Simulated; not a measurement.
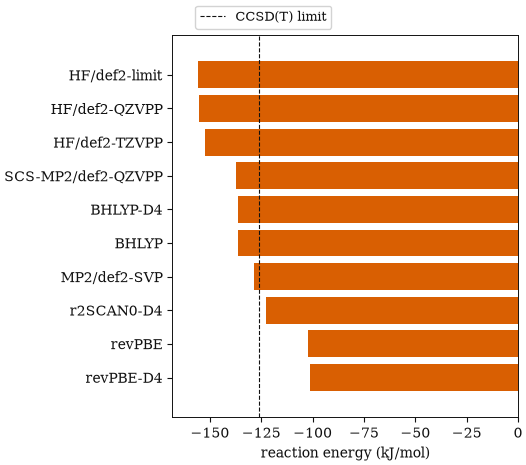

Electronic reaction energy of CH₈BNSi (CNB[SiH3]) + CH₄ClO₂Sc (C[O][Sc]([OH])[Cl]) → CH₆ClO₂ScSi (C[O][Sc]([Cl])[O][SiH3]) + CH₆BN (BNC) (SMILES in brackets) at several levels (functionals in def2-TZVPP unless a basis is named), isolated molecules at PBE0-D4 triple-zeta geometries, minima by their frequencies, no zero-point or thermal terms. The line is frozen-core CCSD(T) at the basis limit (MP2 extrapolated from triple and quadruple zeta, plus CCSD(T) less MP2 in a smaller set). No dispersion term is added to BHLYP and revPBE. The distance of SCS-MP2/def2-QZVPP and MP2/def2-SVP to the limit includes basis error.

### What range do the values span, the line included?

From −155.8 kJ/mol (HF/def2-limit) to −101.4 kJ/mol (revPBE-D4).

### Give the values.

| level | kJ/mol | less CCSD(T) limit |
| --- | --- | --- |
| HF/def2-limit | −155.8 | −29.8 |
| HF/def2-QZVPP | −155.4 | −29.4 |
| HF/def2-TZVPP | −152.5 | −26.5 |
| SCS-MP2/def2-QZVPP | −137.1 | −11.1 |
| BHLYP-D4 | −136.2 | −10.2 |
| BHLYP | −136.1 | −10.1 |
| MP2/def2-SVP | −128.5 | −2.5 |
| r2SCAN0-D4 | −122.5 | 3.5 |
| revPBE | −102.2 | 23.8 |
| revPBE-D4 | −101.4 | 24.6 |
| CCSD(T) limit | −126.0 | 0.0 |

Caveats: no scalar relativity up to krypton; outer-core shells are correlated without core-valence functions, which makes the correlated values less sure; one conformer of each flexible molecule.
